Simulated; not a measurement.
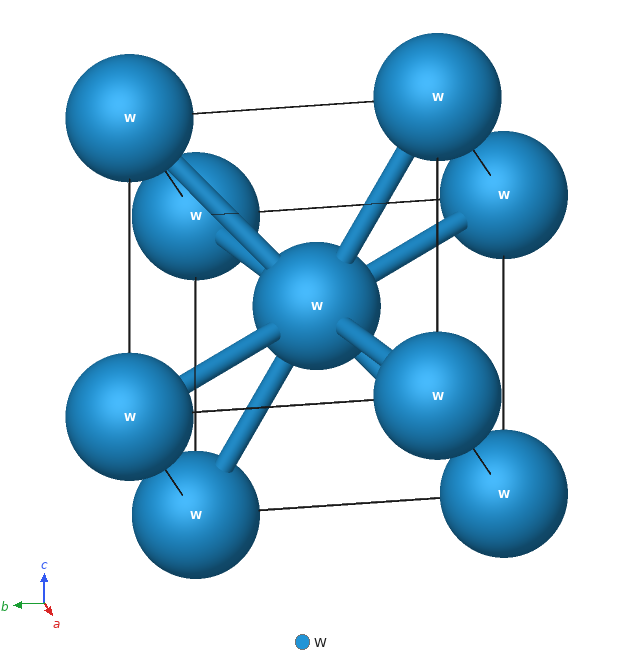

An orthographic ball-and-stick view of the structure, from a general direction. One conventional unit cell is framed, with atoms on its boundary repeated.

W, space group Im-3m (No. 229), a = 3.15 Å, b = 3.15 Å, c = 3.15 Å, α = 90.00°, β = 90.00°, γ = 90.00°.

All computed values are from DFT r2SCAN, scalar-relativistic, plane waves, PAW. Settings: a 600 eV plane-wave basis, k-points about 0.16 Å⁻¹ apart, Gaussian smearing of 0.05 eV, no spin polarisation.

**Classify it as metallic or gapped, with the value.**

A metal: bands cross the Fermi level.

**How far is the cell from zero pressure?**

The computed pressure is 5.6 GPa (compressed: it would expand).

The structure was taken from the standard structure of this element. The cell was then strained or its atoms displaced on purpose. An electronic-structure calculation with the program was run on it.

At this level of theory the cell isn't at rest (compressed, at 6 GPa), so its distances can differ from those at equilibrium, the more so the softer the solid.

A run of the r2SCAN single point behind this took 3 s of wall time on 2 threads (processor not recorded). The program was a development build.
